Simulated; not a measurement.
# Phonon calculation of Cu₃Ni

System: Cu₃Ni (P-6m2, 4 atoms in the cell).
Method: DFT PBE, scalar-relativistic, plane waves, PAW.

The structure was made by a generator, so it may or may not be a known phase. The run did not end well. Figures and captions count atoms from 1; the log counts them from 0 in places.

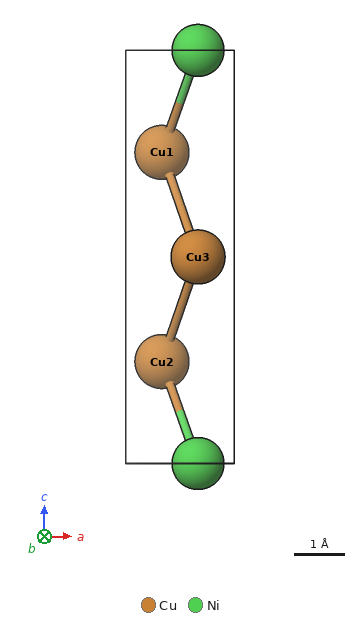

Fig. 1: The structure (ball-and-stick view of the cell of the calculation, along the b axis; atoms are numbered from 1 in the order of the input). Near neighbours in the crystal (not all of them lie inside the picture): Cu has 9 Cu at 2.54 to 2.58 Å and 3 Ni at 2.53 Å; Cu has 12 Cu at 2.54 to 2.58 Å; Ni has 6 Cu at 2.53 Å and 6 Ni at 2.54 Å.

**Input**
```yaml
crystal:
  lattice:
    - [2.53503049, 0.0, 0.0]
    - [-1.267515245, 2.1954008037, 0.0]
    - [0.0, 0.0, 8.3818309661]
  atoms:
    - { symbol: Cu, position: [0.3333333333, 0.6666666667, 0.7531810151] }
    - { symbol: Cu, position: [0.3333333333, 0.6666666667, 0.2468189849] }
    - { symbol: Cu, position: [0.6666666667, 0.3333333333, 0.5] }
    - { symbol: Ni, position: [0.6666666667, 0.3333333333, 0.0] }
basis:
  ecutwfc: 420
kpoints:
  mp_grid: { grid: [24, 24, 6] }
hamiltonian:
  xc: pbe
scf:
  occupations: { method: fermi_dirac, width: 0.15 }
output:
  eigenvalues: true
phonons:
  method: dfpt
  eigenvectors: true
```

Launch command:
```bash
dft run input.yaml --threads 1 --pin off --max-ram 3072MiB --backend cpu --events-out ev --progress --plain --runs-dir out
```

**The program's output**
```
band count auto-derived: 46 (N_el = 75.0; filled up to band 38; 45 by the electrons, moments and atoms)
Engine: dft, aarch64-unknown-linux-gnu
Pseudopotentials: kind: paw
Pseudopotential: Cu, paw, valence charge 19, recommended cutoff 420 eV (normal), Cu.paw
Pseudopotential: Ni, paw, valence charge 18, recommended cutoff 420 eV (normal), Ni.paw
Functional definition: PBE
  parameter kappa = 0.804
  parameter beta = 0.06672455060314922
  exchange = pbe_x(kappa = kappa, mu = beta*pi^2/3)
  correlation = pbe_c(beta = beta)
Crystal: 4 atoms, lattice volume = 46.648 Å³
Basis set: ecut = 420 eV, 923 PW (Γ), exchange–correlation on 36×36×120 points (8 copies of the dense FFT grid, shifted against one another)
Bands: 46, of which v1, the nominal top of the filled ones, is band 38 counted from 1 (37 counted from 0)
Symmetry: 12 space group operations
k-points: 914 of 3456 (irreducible under 2 space group operations, time reversal used)
Non-local potential: Cu, projectors of the file, l = 0: 3, l = 1: 2, l = 2: 3, l = 3: 1
Non-local potential: Ni, projectors of the file, l = 0: 3, l = 1: 2, l = 2: 3, l = 3: 1
PAW form: soft (Blöchl's): semilocal exchange-correlation on the pseudo side does not see the compensation charge
PAW one-centre angular grid: Cu, 590 points (default); XC on 64 Gauss nodes
PAW one-centre angular grid: Ni, 590 points (default); XC on 64 Gauss nodes
Initial density: superposition of atomic densities (neutral atoms: chi_scale 0, normalization atom), corrected by the library's trained network
Initial wavefunctions: pseudopotential atomic-orbital guess
Functional: x = pbe(κ = 0.804, μ = 0.2195149727645171), c = pbe(β = 0.06672455060314922)
SCF iter   1: F=—  HF=-25715.271555 eV  |F-HF|=—  |Δ(HF+E_count)|=         —  Δρ=9.83e-3  dr2=6.26e-2  ethr=1.77e-3  ⟨swp⟩=5.1  Hψ=130014  notcnv=0  defer=1019
preconditioner: auto → Kerker (q_TF=auto, 2.953 Å⁻¹)  [metal: Δε(μ)=0.006 eV  Ē_g=10.550 eV  σ=0.150 eV  W_gap=0.01  n_scr=12 (ndim 8)  ℏωp=35.7 eV  f_vac=0.000  D(μ)=2.46/eV (n_scr^D=26)]
SCF iter   2: F=—  HF=-25715.269953 eV  |F-HF|=—  |Δ(HF+E_count)|=   1.60e-3  Δρ=3.82e-3  dr2=1.46e-2  ethr=8.34e-5  ⟨swp⟩=1.0  Hψ=49406  notcnv=0  defer=1012
SCF iter   3: F=—  HF=-25715.269449 eV  |F-HF|=—  |Δ(HF+E_count)|=   5.03e-4  Δρ=1.07e-3  dr2=2.07e-3  ethr=1.95e-5  ⟨swp⟩=1.0  Hψ=40450  notcnv=0  defer=1012
SCF iter   4: F=—  HF=-25715.269355 eV  |F-HF|=—  |Δ(HF+E_count)|=   9.39e-5  Δρ=3.41e-4  dr2=7.80e-5  ethr=2.76e-6  ⟨swp⟩=1.1  Hψ=40523  notcnv=0  defer=1012
SCF iter   5: F=—  HF=-25715.269348 eV  |F-HF|=—  |Δ(HF+E_count)|=   7.31e-6  Δρ=2.44e-4  dr2=2.01e-5  ethr=1.04e-7  ⟨swp⟩=2.0  Hψ=71965  notcnv=0  defer=1012
SCF iter   6: F=—  HF=-25715.269339 eV  |F-HF|=—  |Δ(HF+E_count)|=   9.22e-6  Δρ=5.82e-5  dr2=2.04e-6  ethr=2.67e-8  ⟨swp⟩=2.0  Hψ=59486  notcnv=0  defer=1012
SCF iter   7: F=—  HF=-25715.269350 eV  |F-HF|=—  |Δ(HF+E_count)|=   1.11e-5  Δρ=3.37e-5  dr2=1.18e-6  ethr=2.72e-9  ⟨swp⟩=2.1  Hψ=59572  notcnv=0  defer=1012
SCF iter   8: F=—  HF=-25715.269350 eV  |F-HF|=—  |Δ(HF+E_count)|=   4.02e-8  Δρ=7.11e-6  dr2=2.71e-8  ethr=1.58e-9  ⟨swp⟩=1.0  Hψ=40444  notcnv=0  defer=1012
SCF iter   9: F=—  HF=-25715.269350 eV  |F-HF|=—  |Δ(HF+E_count)|=   1.43e-9  Δρ=3.17e-6  dr2=8.42e-9  ethr=3.61e-11  ⟨swp⟩=2.0  Hψ=57847  notcnv=0  defer=1012
SCF iter  10: F=—  HF=-25715.269350 eV  |F-HF|=—  |Δ(HF+E_count)|=  1.86e-10  Δρ=2.34e-6  dr2=1.52e-9  ethr=1.12e-11  ⟨swp⟩=2.0  Hψ=54378  notcnv=0  defer=1012
SCF iter  11: F=—  HF=-25715.269350 eV  |F-HF|=—  |Δ(HF+E_count)|=  4.18e-10  Δρ=8.23e-7  dr2=5.86e-10  ethr=2.03e-12  ⟨swp⟩=2.0  Hψ=73672  notcnv=0  defer=1012
SCF iter  12: F=—  HF=-25715.269350 eV  |F-HF|=—  |Δ(HF+E_count)|=  6.91e-11  Δρ=4.34e-7  dr2=1.64e-10  ethr=1.00e-12  ⟨swp⟩=1.0  Hψ=40444  notcnv=0  defer=1012
SCF iter  13: F=—  HF=-25715.269350 eV  |F-HF|=—  |Δ(HF+E_count)|=  2.18e-11  Δρ=1.65e-7  dr2=2.40e-11  ethr=1.00e-12  ⟨swp⟩=1.0  Hψ=40444  notcnv=0  defer=1012
SCF iter  14: F=-25715.269350 eV  HF=-25715.269350 eV  |F-HF|=3.64e-12  |Δ(HF+E_count)|=    0.00e0  Δρ=5.29e-8  dr2=1.04e-12  ethr=1.00e-12  ⟨swp⟩=9.0  Hψ=195202  notcnv=0
SCF 1 converged in 14 iterations: F = -25715.269350 eV  dr2 = 1.04e-12
  greatest PAW one-centre occupation: 1.001 electrons in one spin orbital (limit 2), on the Ni atom at site 3 (counted from 0), in its partial waves of l = 1
```

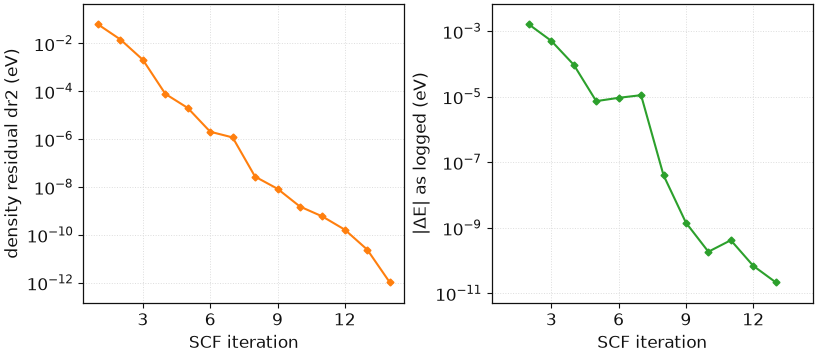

Fig. 2: Convergence of the self-consistent field: density residual dr2 and size of the energy change against the SCF iteration. The run ended after 14 iterations.

```
DFPT response loops at Γ: preconditioner auto → Kerker (q_TF=auto, 2.953 Å⁻¹) (partly filled bands, converged f_vac=0.000); β = 1.00, the filter's whole step (`scf.mixing.beta` (0.50) is not read by the response loops under this deck's `scf.mixing.preconditioner`; to damp them name `kerker` or `kerker_dos`, under which they read `scf.mixing.beta`, and type it under 1.00, their step now; both keys bind the ground state too); Broyden in place of MSR1
the response loops of the zone centre start from zero, take more passes and end by a threshold: the memory limit or budget leaves too little room for the subspace of the ground state's own states beside the solves, or none could be made (phonons.method)
```

**What the run reported**

```csv
quantity,value
outcome,stopped at the time limit
space group (tolerance 0.01 Å),P-6m2 (187)
hardware,"1 thread of Arm Neoverse V2, 24 GiB of memory available, shared host"
wall time,18 min
peak memory,2.3 GiB
```

The run was cut off by its time limit, so the output is incomplete. Results for this metal are sensitive to the k-point mesh.
